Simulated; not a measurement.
AlMoAs3

```yaml
crystal:
  lattice:
    - [-0.12036, -0.59592, -4.79129]
    - [-0.62319, 4.90552, 0.59659]
    - [9.16493, -1.22553, 0.25137]
  atoms:
    - { symbol: Al, position: [0.94496, 0.15757, 0.90405] }
    - { symbol: Mo, position: [0.61997, 0.47643, 0.25624] }
    - { symbol: As, position: [0.54477, 0.46318, 0.99366] }
    - { symbol: As, position: [0.72526, 0.01607, 0.31101] }
    - { symbol: As, position: [0.09124, 0.28650, 0.18155] }
    - { symbol: Al, position: [0.89885, 0.04664, 0.57253] }
    - { symbol: Mo, position: [0.31297, 0.44001, 0.74513] }
    - { symbol: As, position: [0.50948, 0.51840, 0.51178] }
    - { symbol: As, position: [0.45229, 0.96257, 0.72285] }
    - { symbol: As, position: [0.88506, 0.62462, 0.80708] }
```

Space group P1; a cell that goes back to a database of computed crystals (as listed there, or changed since), not necessarily the ambient phase; started from the KZnF3-221 prototype, which need not be the ambient phase; changed on purpose from its base cell (shaken); computed without spin polarisation.

Theory: DFT, PBEsol, plane waves, PAW.

Question: What will maps of the valence pseudo-density and electron localisation function show?

Answer: Mo–As (2.47 Å): the density is about 0.54 e/Å³ at the midpoint; the ELF is about 0.40 at the midpoint.

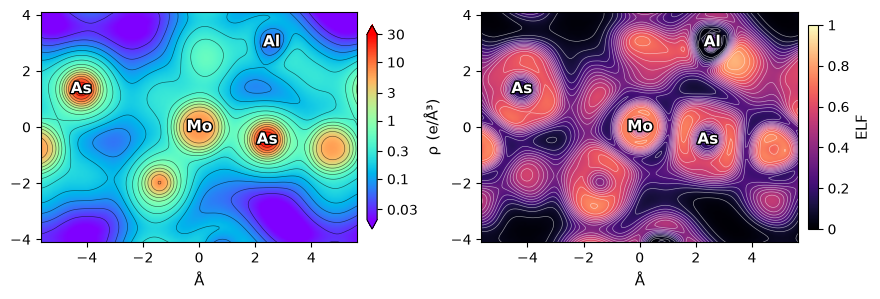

Computed valence pseudo-density and electron localisation function on the (111) plane of the conventional cell, in this order. Atoms just off the plane (Mo, 0.4 Å away and As, 0.5 Å away) can leave unmarked features too.

Core electrons are frozen (PAW), and the valence fields are smoothed inside the atomic spheres.

The PBEsol relaxation behind this (10 atoms in its input) needed 8.6 min of wall time on 2 threads of Arm Neoverse V2, with a peak memory of 0.66 GiB. Launch command: `dft run input.yaml --threads 2 --pin off --max-ram 2211MiB --backend cpu --events-out ev --progress --plain --runs-dir out`. The host was shared, so the time is rough. The program was a development build.
